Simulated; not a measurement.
**CH$_{4}$S···BH$_{3}$O$_{3}$: density, localisation and related maps**

Input file:

```
crystal:
  periodic: [false, false, false]
  atoms:
    - {symbol: C, position_ang: [0.005320, -0.859158, -1.906005]}
    - {symbol: S, position_ang: [1.437544, 0.196509, -1.582858]}
    - {symbol: H, position_ang: [-0.921054, -0.372540, -1.606101]}
    - {symbol: H, position_ang: [0.146417, -1.749653, -1.293805]}
    - {symbol: H, position_ang: [-0.030582, -1.152028, -2.953593]}
    - {symbol: H, position_ang: [1.082561, 1.233034, -2.358810]}
    - {symbol: O, position_ang: [-0.766381, 1.270483, 0.711159]}
    - {symbol: B, position_ang: [-0.460627, 0.446651, 1.757021]}
    - {symbol: O, position_ang: [-1.396778, 0.305313, 2.736590]}
    - {symbol: O, position_ang: [0.722418, -0.249223, 1.867631]}
    - {symbol: H, position_ang: [-0.063558, 1.285559, 0.050073]}
    - {symbol: H, position_ang: [-1.089662, -0.280433, 3.431284]}
    - {symbol: H, position_ang: [1.334280, -0.074614, 1.147614]}
basis:
  gaussian: {orbitals: "def2-TZVPPD.json"}
hamiltonian: {xc: pbe0, dispersion: d4}
output: {orbitals: {seedname: orbitals}}
```

Run with:

```sh
dft run in.yaml --threads 2 --pin off --events-out ev --progress --plain --max-ram 22528MiB --backend cuda --devices 0, --max-vram 18GiB
```

Geometry: PBE0-D4/def2-TZVP.

Level of theory: RKS PBE0-D4/def2-TZVPPD.

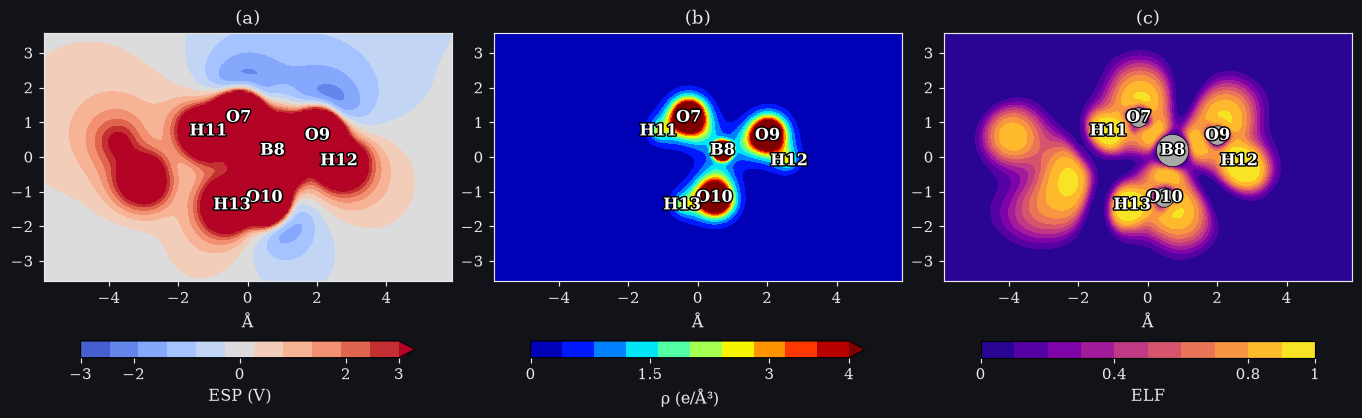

Figure 1. (a) electrostatic potential; (b) electron density; (c) ELF on the plane of atoms B8, O9 and H12. Grey discs cover the atomic cores in the ELF map.

Read the bonding off the picture.

Answer. The plane passes through O, B and H nuclei. B–O (1.36 Å): the density is about 2.1 e/Å³ at the midpoint; the ELF peaks at about 0.90 between the atoms, as expected for a short, strongly polar bond. O–H (0.96 Å): ρ at the midpoint is about 3.8 e/Å³; the ELF climbs to about 1 towards the hydrogen, as it does in any bond to H (an ordinary covalent bond to hydrogen). The ELF also peaks beside O10, S2, O9 and O7, away from the bonds: lone-pair regions. Outside the dense part of the complex the potential is most negative (−2.1 V) near O9.

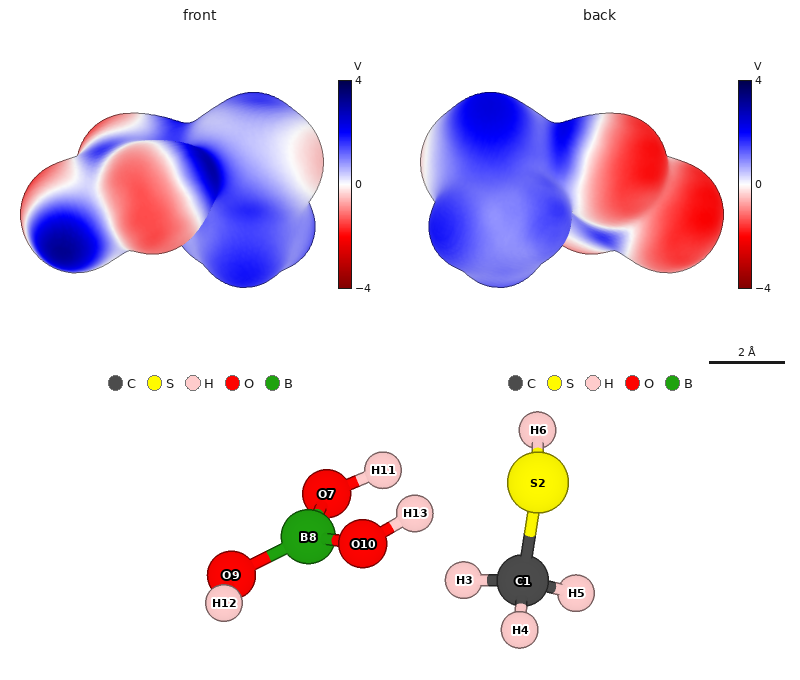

Figure 2. The electrostatic potential painted on the density surface at 0.004 e/bohr³, seen from the front and from behind; red is negative and blue positive. The bare structure is drawn below in the same view.

Describe the electrostatic potential map.

Answer. The most negative region (about −1.9 V) lies over O7 and O9, the most positive (about +3.0 V) over H12.

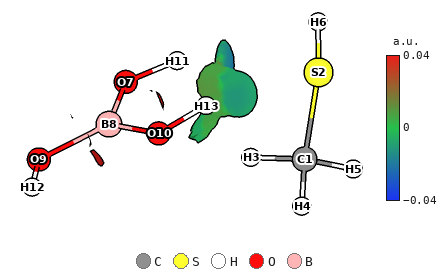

Figure 3. Non-covalent interaction (NCI) plot: the surface where the reduced density gradient is 0.6, for densities under 0.05 a.u., coloured by sign(λ₂)ρ; seen at a tilt.

Which non-covalent interactions does the plot reveal?

Answer. H11···S2 (2.5 Å): a hydrogen bond (blue, attractive).

Timing: the PBE0-D4/def2-TZVPPD run behind this (13 atoms in its input) took 2.1 s of wall time on one NVIDIA H100 GPU, with 2 threads of AMD EPYC 7R13. The host and GPU were shared, so the time is rough. The program was a development build.
